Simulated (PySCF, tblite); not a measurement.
# C₅H₁₄BGeN: geometry, infrared bands and NMR shifts

Aim: predict the infrared bands and NMR shifts of C₅H₁₄BGeN (`C=C(C)BN(C)[CH2][GeH3]`).

Computed with tblite 0.8.0 and PySCF 2.14.0, with density-fitted response routines of our own, on a single molecule in the gas phase. Atoms count from 0, in the outputs and in this text.

### Step 1. The molecule as given

22 atoms, charge 0, multiplicity 1; geometry from: force field or distance geometry start.

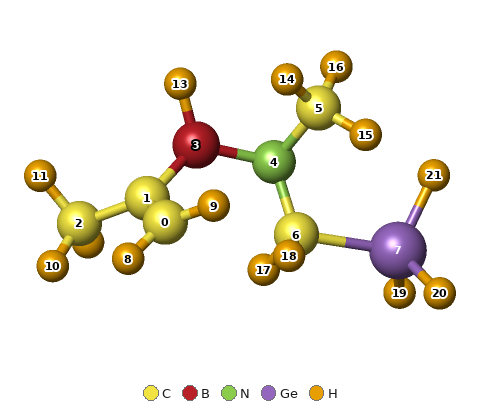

The starting geometry (carbon yellow, boron red, nitrogen green, germanium purple, hydrogen amber), atoms numbered; sticks join atoms by distance.

### Step 2. Relaxing the molecule with GFN2-xTB

The job: settings as JSON, then the geometry in Å.

```
{"job": {"kind": "relax", "xc": "GFN2-xTB", "basis": "xTB"}, "charge": 0, "multiplicity": 1}
C     -1.641400    -0.606400     1.551600
C     -1.785500    -0.570100     0.218300
C     -2.624300    -1.582800    -0.496700
B     -1.070300     0.497700    -0.681100
N      0.436900     0.665800    -0.721300
C      0.718300     2.000500    -0.244200
C      1.196000    -0.365000    -0.111700
Ge     3.134900    -0.046900    -0.227600
H     -2.174700    -1.378200     2.080000
H     -1.048900     0.102100     2.114600
H     -2.971700    -2.360800     0.200700
H     -3.571000    -1.042600    -0.829000
H     -2.118700    -2.039400    -1.345000
H     -1.720300     1.438400    -0.941000
H     -0.171300     2.420900     0.262800
H      1.548500     1.969700     0.515300
H      0.955600     2.674400    -1.085200
H      1.016300    -1.311100    -0.689800
H      0.942100    -0.569600     0.952600
H      3.735900    -1.005900    -1.287500
H      3.832700    -0.276200     1.116800
H      3.370200     1.405000    -0.754400
```

Launch:

```
$ OMP_NUM_THREADS=1 python probes_run.py task.json out
```

This one command runs all jobs of the session in turn.

Output:

```text
step      E/eV     max force
  0    -649.19923    3.461
  1    -649.50122    1.537
  2    -649.61600    1.422
  3    -649.69651    1.015
  4    -649.76311    0.511
  5    -649.79345    0.460
  6    -649.85935    0.492
  7    -649.90405    0.582
  8    -649.95522    0.638
  9    -649.99065    0.430
 10    -650.02049    0.356
 11    -650.04392    0.376
 12    -650.06399    0.345
 13    -650.07707    0.228
 14    -650.08641    0.183
 15    -650.09531    0.208
 16    -650.10481    0.239
 17    -650.11355    0.165
 18    -650.12121    0.190
 19    -650.12932    0.223
 20    -650.14039    0.309
 21    -650.15437    0.297
 22    -650.16722    0.222
 23    -650.17744    0.233
 24    -650.18864    0.306
 25    -650.20160    0.357
 26    -650.21400    0.317
 27    -650.22437    0.198
 28    -650.23380    0.211
 29    -650.24424    0.348
 30    -650.25737    0.368
 31    -650.27264    0.331
 32    -650.28477    0.325
 33    -650.29773    0.268
 34    -650.30794    0.219
 35    -650.31751    0.183
 36    -650.32778    0.212
 37    -650.33839    0.212
 38    -650.34969    0.259
 39    -650.36019    0.218
 40    -650.36795    0.185
 41    -650.37354    0.221
 42    -650.37819    0.227
 43    -650.38280    0.191
 44    -650.38934    0.134
 45    -650.39188    0.108
 46    -650.39479    0.126
 47    -650.39741    0.136
 48    -650.40076    0.122
 49    -650.40349    0.097
 50    -650.40547    0.093
 51    -650.40707    0.081
 52    -650.40907    0.111
 53    -650.41190    0.152
 54    -650.41530    0.157
 55    -650.41839    0.112
 56    -650.42088    0.100
 57    -650.42314    0.110
 58    -650.42589    0.117
 59    -650.42991    0.189
 60    -650.43379    0.184
 61    -650.43933    0.171
 62    -650.44395    0.127
 63    -650.44935    0.117
 64    -650.45283    0.169
 65    -650.45952    0.189
 66    -650.46541    0.178
 67    -650.47154    0.208
 68    -650.47703    0.175
 69    -650.48167    0.273
 70    -650.49017    0.226
 71    -650.50155    0.157
 72    -650.51006    0.235
 73    -650.51701    0.203
 74    -650.52564    0.193
 75    -650.53204    0.191
 76    -650.53658    0.201
 77    -650.54081    0.130
 78    -650.54494    0.102
 79    -650.54939    0.121
 80    -650.55147    0.083
 81    -650.55255    0.063
 82    -650.55356    0.063
 83    -650.55469    0.071
 84    -650.55577    0.082
 85    -650.55676    0.084
 86    -650.55774    0.078
 87    -650.55894    0.077
 88    -650.56047    0.086
 89    -650.56231    0.089
 90    -650.56424    0.088
 91    -650.56616    0.109
 92    -650.56805    0.107
 93    -650.57006    0.109
 94    -650.57241    0.137
 95    -650.57538    0.150
 96    -650.57918    0.145
 97    -650.58338    0.163
 98    -650.58656    0.134
 99    -650.58831    0.125
100    -650.59045    0.118
101    -650.59210    0.111
102    -650.59385    0.097
103    -650.59528    0.089
104    -650.59668    0.100
105    -650.59817    0.097
106    -650.59976    0.097
107    -650.60158    0.089
108    -650.60343    0.102
109    -650.60558    0.102
110    -650.60776    0.120
111    -650.61010    0.094
112    -650.61236    0.116
113    -650.61499    0.108
114    -650.61728    0.092
115    -650.61913    0.079
116    -650.62034    0.073
117    -650.62140    0.072
118    -650.62230    0.072
119    -650.62313    0.080
120    -650.62394    0.070
121    -650.62518    0.061
122    -650.62606    0.063
123    -650.62722    0.073
124    -650.62798    0.082
125    -650.62858    0.064
126    -650.62922    0.059
127    -650.62989    0.042
128    -650.63037    0.037
129    -650.63054    0.029
130    -650.63071    0.029
131    -650.63095    0.032
132    -650.63113    0.039
133    -650.63135    0.034
134    -650.63155    0.042
135    -650.63179    0.044
136    -650.63209    0.048
137    -650.63245    0.054
138    -650.63276    0.038
139    -650.63297    0.028
140    -650.63312    0.025
141    -650.63329    0.031
142    -650.63348    0.034
143    -650.63370    0.035
144    -650.63393    0.038
145    -650.63420    0.042
146    -650.63457    0.048
147    -650.63507    0.060
148    -650.63570    0.066
149    -650.63640    0.049
150    -650.63705    0.051
151    -650.63751    0.059
152    -650.63806    0.064
153    -650.63861    0.048
154    -650.63951    0.054
155    -650.64001    0.052
156    -650.64066    0.049
157    -650.64097    0.044
158    -650.64120    0.034
159    -650.64149    0.051
160    -650.64186    0.052
161    -650.64246    0.043
162    -650.64272    0.038
163    -650.64309    0.044
164    -650.64350    0.052
165    -650.64385    0.050
166    -650.64407    0.031
167    -650.64418    0.019
168    -650.64424    0.018
169    -650.64429    0.019
170    -650.64433    0.016
171    -650.64438    0.018
172    -650.64445    0.018
173    -650.64456    0.025
174    -650.64466    0.027
175    -650.64478    0.030
176    -650.64489    0.028
177    -650.64502    0.025
178    -650.64515    0.029
179    -650.64528    0.023
180    -650.64538    0.022
181    -650.64545    0.018
182    -650.64551    0.014
183    -650.64555    0.015
184    -650.64560    0.020
185    -650.64565    0.018
186    -650.64570    0.013
187    -650.64574    0.012
188    -650.64577    0.013
189    -650.64580    0.013
190    -650.64583    0.013
191    -650.64587    0.011
192    -650.64593    0.012
193    -650.64598    0.012
194    -650.64603    0.009
```

Along the way: (not every step is listed)

| step | energy from step 0 (eV) | largest force (eV/Å) |
| --- | --- | --- |
| 0 | 0.0000 | 3.4609 |
| 1 | -0.3020 | 1.5371 |
| 2 | -0.4168 | 1.4222 |
| 3 | -0.4973 | 1.0152 |
| 4 | -0.5639 | 0.5106 |
| 5 | -0.5942 | 0.4597 |
| 6 | -0.6601 | 0.4924 |
| 7 | -0.7048 | 0.5823 |
| 8 | -0.7560 | 0.6381 |
| 26 | -1.0148 | 0.3171 |
| 44 | -1.1901 | 0.1340 |
| 62 | -1.2447 | 0.1270 |
| 80 | -1.3522 | 0.0832 |
| 98 | -1.3873 | 0.1338 |
| 116 | -1.4211 | 0.0732 |
| 134 | -1.4323 | 0.0417 |
| 152 | -1.4388 | 0.0642 |
| 170 | -1.4451 | 0.0161 |
| 188 | -1.4465 | 0.0131 |
| 189 | -1.4466 | 0.0131 |
| 190 | -1.4466 | 0.0135 |
| 191 | -1.4466 | 0.0114 |
| 192 | -1.4467 | 0.0121 |
| 193 | -1.4468 | 0.0117 |
| 194 | -1.4468 | 0.0093 |

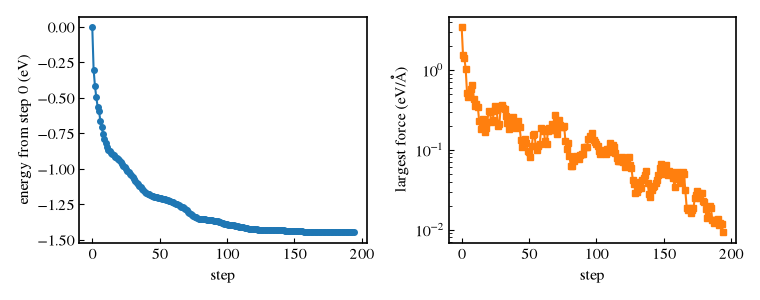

Energy and force, step by step.

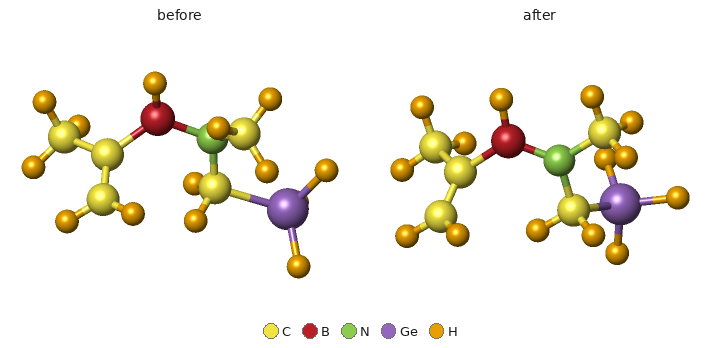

Before and after, at one scale.

Distances of close pairs at the start and the end, largest changes first:

| bond | before (Å) | after (Å) | change (Å) |
| --- | --- | --- | --- |
| B3–N4 | 1.517 | 1.382 | -0.135 |
| Ge7–H21 | 1.562 | 1.500 | -0.062 |
| Ge7–H19 | 1.551 | 1.496 | -0.054 |
| C2–H11 | 1.140 | 1.090 | -0.050 |
| Ge7–H20 | 1.532 | 1.496 | -0.036 |
| C6–H17 | 1.123 | 1.090 | -0.033 |
| C5–H15 | 1.126 | 1.095 | -0.031 |
| C6–Ge7 | 1.968 | 1.995 | +0.026 |

The final coordinates are the input of the step that follows.

### Step 3. Vibrational analysis with GFN2-xTB

The job: settings as JSON, then the geometry in Å.

```
{"job": {"kind": "ir", "xc": "GFN2-xTB", "basis": "xTB"}, "charge": 0, "multiplicity": 1}
C     -1.809084    -1.090656     1.622117
C     -1.680853    -0.720420     0.353743
C     -2.106919    -1.647973    -0.753195
B     -1.136671     0.685736    -0.106572
N      0.187857     1.047145     0.052112
C      0.737428     2.303514    -0.393418
C      1.190979     0.197360     0.643970
Ge     2.645409    -0.368672    -0.597983
H     -2.219149    -2.048412     1.910443
H     -1.521290    -0.441899     2.434640
H     -2.493065    -2.588059    -0.362345
H     -2.879428    -1.172773    -1.356890
H     -1.261570    -1.858952    -1.409556
H     -1.864363     1.449799    -0.624915
H     -0.051965     2.943040    -0.779521
H      1.241138     2.816660     0.432277
H      1.476898     2.133383    -1.187796
H      0.703706    -0.701051     1.024144
H      1.652575     0.704959     1.501947
H      2.127923    -0.686324    -1.965488
H      3.323238    -1.595066    -0.075337
H      3.726797     0.658047    -0.764010
```

Output:

```text
mode    cm-1     km/mol
  1      12.8      0.36
  2      53.6      0.57
  3      92.5      1.17
  4     114.4      0.04
  5     138.8      1.00
  6     147.6      0.11
  7     154.9      0.48
  8     212.1      0.56
  9     305.4      2.23
 10     321.5      0.69
 11     369.6     10.92
 12     377.4      2.73
 13     424.7     15.77
 14     444.4     32.49
 15     484.2     26.55
 16     527.9      4.77
 17     633.7     38.83
 18     689.6      0.40
 19     754.2     18.55
 20     768.9    528.98
 21     800.4    146.29
 22     831.7     18.99
 23     864.2     74.67
 24     880.4    109.06
 25     894.2      2.13
 26     903.4     25.32
 27     971.0      1.94
 28    1006.2      1.07
 29    1034.0      8.25
 30    1049.7      7.72
 31    1093.5     19.22
 32    1108.3      4.68
 33    1174.9     43.43
 34    1216.7     19.22
 35    1242.7     18.07
 36    1254.0     10.28
 37    1393.4      1.31
 38    1409.8      6.89
 39    1427.8      7.67
 40    1440.9      0.73
 41    1460.1     79.82
 42    1473.9      9.85
 43    1481.7      2.70
 44    1492.0      2.69
 45    1502.3    103.56
 46    1691.7      7.42
 47    1963.2    151.83
 48    2048.8    455.86
 49    2071.1    463.79
 50    2579.7    181.04
 51    2861.2     58.83
 52    2884.0     63.39
 53    2938.6     56.38
 54    2975.2     15.20
 55    2986.4     42.81
 56    3009.3     33.30
 57    3014.2     38.64
 58    3044.3     24.48
 59    3056.2     68.89
 60    3090.5     59.83
```

The strongest bands and the atoms that carry them (share of the mass-weighted mode):

| cm⁻¹ | km/mol | atoms |
| --- | --- | --- |
| 769 | 529.0 | H20 29 %, H21 28 %, H19 27 % |
| 800 | 146.3 | C6 26 %, H17 23 %, H18 21 % |
| 880 | 109.1 | H21 42 %, H20 38 % |
| 1502 | 103.6 | N4 30 %, H15 21 %, H16 20 %, B3 18 % |
| 1963 | 151.8 | H21 51 %, H19 26 %, H20 22 % |
| 2049 | 455.9 | H21 47 %, H19 32 %, H20 19 % |
| 2071 | 463.8 | H20 58 %, H19 40 % |
| 2580 | 181.0 | H13 92 % |

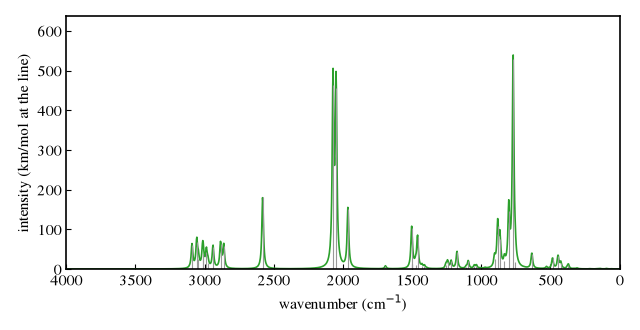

The infrared spectrum from these modes, unscaled. Lines are broadened to a width of 14 cm⁻¹ (Lorentzian).

### Step 4. Nuclear shieldings: PBE0/pcSseg-1

Settings changed since step 3:

```diff
@@ -1,2 +1,2 @@
-{"job": {"kind": "ir", "xc": "GFN2-xTB", "basis": "xTB"}, "charge": 0, "multiplicity": 1}
+{"job": {"kind": "nmr", "xc": "PBE0", "basis": "pcSseg-1"}, "charge": 0, "multiplicity": 1}
 C     -1.809084    -1.090656     1.622117
```

Level: GIAO PBE0/pcSseg-1 NMR shielding, non-relativistic, gas phase.

Output:

```text
coarse grid: 78224 points
cycle   1  E = -2354.6134218925  dE =  4.275e-02  |g| = 9.088e-01  |ddm| = 4.079e+00
cycle   2  E = -2354.6012003330  dE =  1.222e-02  |g| = 8.926e-01  |ddm| = 1.072e+00
cycle   3  E = -2354.6923842993  dE = -9.118e-02  |g| = 9.826e-02  |ddm| = 6.690e-01
cycle   4  E = -2354.6933749468  dE = -9.906e-04  |g| = 5.510e-02  |ddm| = 1.058e-01
cycle   5  E = -2354.6941027884  dE = -7.278e-04  |g| = 8.516e-03  |ddm| = 4.560e-02
cycle   6  E = -2354.6941190168  dE = -1.623e-05  |g| = 2.663e-03  |ddm| = 1.012e-02
cycle   7  E = -2354.6941207453  dE = -1.728e-06  |g| = 7.835e-04  |ddm| = 2.979e-03
final grid: 166488 points
cycle   8  E = -2354.6941695496  dE =  1.157e-07  |g| = 1.248e-03  |ddm| = 3.115e-03
cycle   9  E = -2354.6941688658  dE =  6.838e-07  |g| = 2.113e-03  |ddm| = 2.609e-03
cycle  10  E = -2354.6941699176  dE = -1.052e-06  |g| = 1.260e-04  |ddm| = 1.624e-03
cycle  11  E = -2354.6941699212  dE = -3.605e-09  |g| = 1.622e-05  |ddm| = 1.092e-04
cycle  12  E = -2354.6941699212  dE = -4.729e-11  |g| = 8.024e-06  |ddm| = 1.917e-05
converged SCF energy = -2354.6941699212

GIAO shielding tensors (ppm)
atom      isotropic    diamagn.    paramagn.     s11        s22        s33       span
  0 C       64.023     254.979    -190.956    -41.115     82.608    150.576    191.691
  1 C       25.448     262.993    -237.545    -97.680      3.424    170.601    268.281
  2 C      160.119     247.862     -87.743    146.260    149.243    184.853     38.593
  3 B       62.736     199.240    -136.503     30.481     54.779    102.949     72.469
  4 N      130.633     326.760    -196.127      3.172    167.293    221.435    218.263
  5 C      139.545     245.853    -106.309    113.476    124.276    180.882     67.406
  6 C      146.536     250.405    -103.869    118.531    134.904    186.174     67.643
  7 Ge    1570.313    2756.351   -1186.038   1461.698   1548.983   1700.259    238.561
  8 H       26.092      31.579      -5.488     22.912     25.950     29.413      6.501
  9 H       26.732      33.609      -6.876     23.134     25.851     31.212      8.078
 10 H       29.891      30.003      -0.113     26.814     28.260     34.597      7.783
 11 H       29.598      29.048       0.550     25.978     27.650     35.165      9.187
 12 H       29.983      32.052      -2.069     25.563     30.153     34.233      8.670
 13 H       26.754      33.369      -6.615     25.373     26.454     28.434      3.062
 14 H       28.230      29.756      -1.526     24.289     26.791     33.611      9.322
 15 H       28.877      29.332      -0.455     25.678     25.949     35.004      9.326
 16 H       28.538      30.296      -1.758     23.836     28.994     32.784      8.948
 17 H       26.891      34.580      -7.689     20.443     26.600     33.631     13.187
 18 H       28.969      32.088      -3.120     23.794     28.440     34.672     10.878
 19 H       28.353      30.264      -1.910     22.178     23.679     39.203     17.024
 20 H       28.311      29.488      -1.177     21.799     22.959     40.176     18.377
 21 H       27.795      29.502      -1.708     21.020     23.246     39.118     18.098
```

Run time: 69 s. Hardware: 1 thread of Intel Xeon at 2.60GHz, shared host; peak memory 1.1 GiB.

The references, computed at this level on geometries of the same kind, shield at (ppm): 1H TMS 31.72, 13C TMS 186.9, 15N NH3 267.7, 11B BF3·OEt2 100.1, 73Ge GeMe4 1331. Their shielding less the atom's gives the shift. The references are single molecules in the gas phase, so shifts against H2O, NH3, PH3, H3PO4 or CFCl3 are not on the usual liquid scales and can be off by tens of ppm. Atoms listed in one row are averaged.

| atoms | environment | σ (ppm) | δ (ppm) |
| --- | --- | --- | --- |
| C1 | fully substituted alkene carbon | 25.4 | 161.5 |
| C0 | terminal =CH2 carbon | 64.0 | 122.9 |
| C5 | methyl carbon bonded to N | 139.5 | 47.4 |
| C6 | sp3 CH2 bonded to Ge and N | 146.5 | 40.4 |
| C2 | allylic methyl carbon | 160.1 | 26.8 |
| H8 | hydrogen on a terminal =CH2 carbon | 26.09 | 5.63 |
| H9 | hydrogen on a terminal =CH2 carbon | 26.73 | 4.98 |
| H13 | hydrogen on a boron bonded to C, N | 26.75 | 4.96 |
| H17, H18 | hydrogen on an sp3 CH2 bonded to Ge and N | 27.93 | 3.79 |
| H19, H20, H21 | hydrogen on a germanium bonded to C | 28.15 | 3.56 |
| H14, H15, H16 | hydrogen on a methyl carbon bonded to N | 28.55 | 3.17 |
| H10, H11, H12 | hydrogen on an allylic methyl carbon | 29.82 | 1.89 |
| B3 | boron bonded to C, N, H | 62.7 | 37.3 |
| N4 | nitrogen bonded to 2 C, B | 130.6 | 137.1 |
| Ge7 | germanium bonded to C, 3 H | 1570 | -239 |

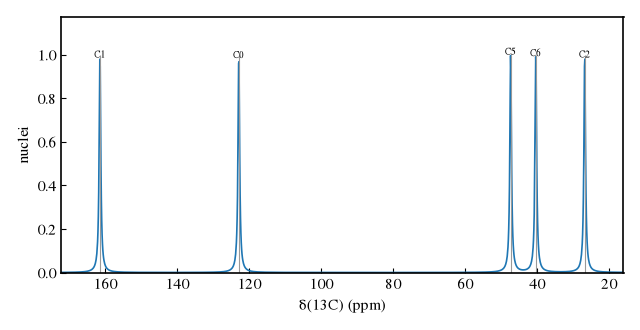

13C lines at the computed shifts, without couplings. Lines are broadened to a width of 0.54 ppm (Lorentzian).

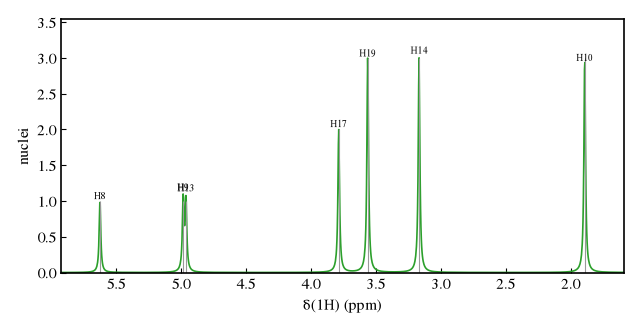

1H lines at the computed shifts, without couplings. Lines are broadened to a width of 0.01 ppm (Lorentzian).

The run also stored atomic charges by several schemes (e):

| atoms | Mulliken | IAO | Hirshfeld | ESP fit |
| --- | --- | --- | --- | --- |
| C0 | -0.13 | -0.33 | -0.11 | -0.61 |
| C1 | -0.54 | -0.09 | -0.05 | 0.26 |
| C2 | -0.20 | -0.41 | -0.12 | -0.47 |
| B3 | 0.42 | 0.07 | 0.11 | -0.01 |
| N4 | -0.61 | -0.18 | -0.09 | 0.06 |
| C5 | -0.06 | -0.29 | -0.06 | -0.40 |
| C6 | -0.27 | -0.38 | -0.09 | -0.20 |
| Ge7 | 0.18 | 0.45 | 0.29 | 0.30 |

IAO charges:

C0 -0.33; C1 -0.09; C2 -0.41; B3 0.07; N4 -0.18; C5 -0.29; C6 -0.38; Ge7 0.45; H8 0.13; H9 0.14; H10 0.14; H11 0.15; H12 0.14; H13 0.00; H14 0.16; H15 0.14; H16 0.13; H17 0.16; H18 0.14; H19 -0.09; H20 -0.08; H21 -0.09

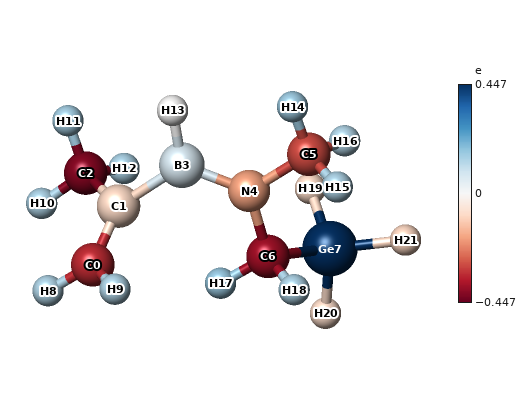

IAO charges, as colours on the atoms.

Mayer bond orders: C0–C1 1.98, C1–C2 1.06, C1–B3 0.89, B3–N4 1.32, N4–C5 0.95, N4–C6 0.95, C6–Ge7 0.93.

Orbitals, density, ELF and potential are computed afterwards from the orbital file.

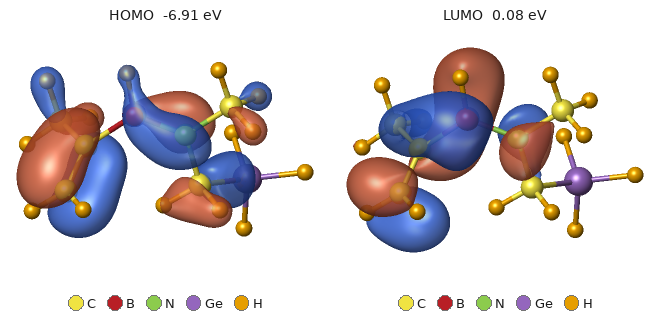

PBE0/pcSseg-1 orbitals near the gap, drawn at the value that encloses 70 % of each; the two colours are the two signs.

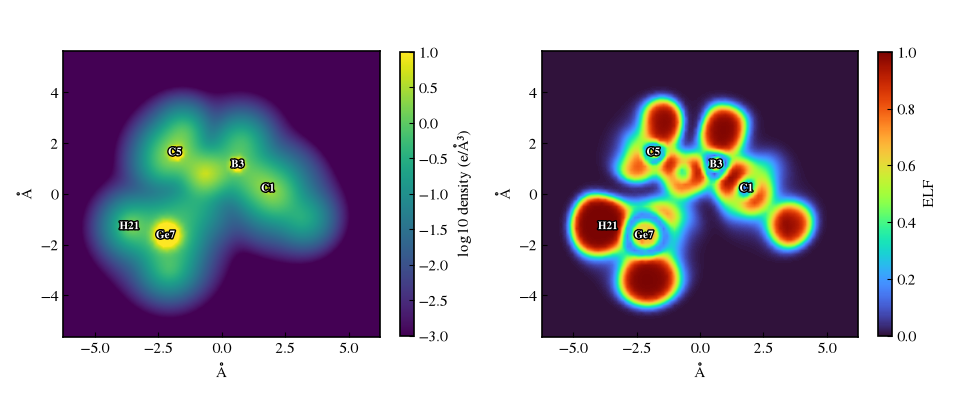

Density (left) and ELF (right) in a plane through or near 5 of the atoms.

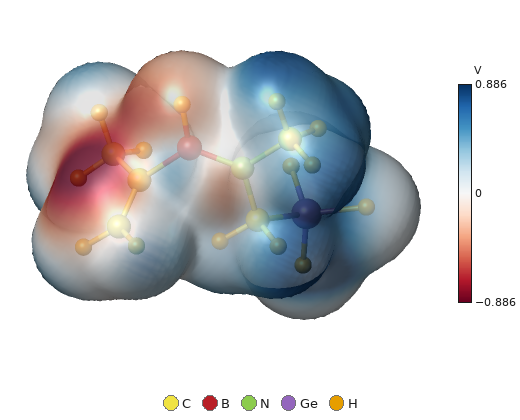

The potential that a unit positive charge feels on the 0.002 e/bohr³ surface, from -0.78 V near C0 to 0.89 V near H18.

### Step 5. Outcome

```
                                                              quantity                                         value
                             strongest single infrared mode (GFN2-xTB)                          769 cm⁻¹, 529 km/mol
                                          zero-point energy (GFN2-xTB)                                109.6 kcal/mol
                                13C shifts against TMS (PBE0/pcSseg-1)            161.5, 122.9, 47.4, 40.4, 26.8 ppm
1H shifts against TMS (PBE0/pcSseg-1, means over atoms taken as alike)  5.63, 4.98, 4.96, 3.79, 3.56, 3.17, 1.89 ppm
                           11B shifts against BF3·OEt2 (PBE0/pcSseg-1)                                      37.3 ppm
                                15N shifts against NH3 (PBE0/pcSseg-1)                                     137.1 ppm
                             73Ge shifts against GeMe4 (PBE0/pcSseg-1)                                      -239 ppm
                                 surface potential, least and greatest                            -0.78 V and 0.89 V
```

In words: Relaxing lowered the energy by 1.447 eV in 194 steps; the close pair that moved most is B3–N4, from 1.517 to 1.382 Å. All 60 modes are real, so the xTB geometry is a minimum. The strongest single mode, at 769 cm⁻¹, has its largest shares on H20, H21 and H19 (the list is cut at 3 atoms). Unscaled tight-binding wavenumbers are off by several per cent, some by more. Its intensities can rank the bands wrongly. C1 (fully substituted alkene carbon) lies farthest downfield among carbon, at 161.5 ppm; an sp2 carbon of a C=C bond. At PBE0/pcSseg-1: The largest span, 268 ppm, is at C1, where the paramagnetic term is -238 ppm. Spin-orbit coupling is left out, which matters for shieldings and couplings at and beside the heavy atoms.
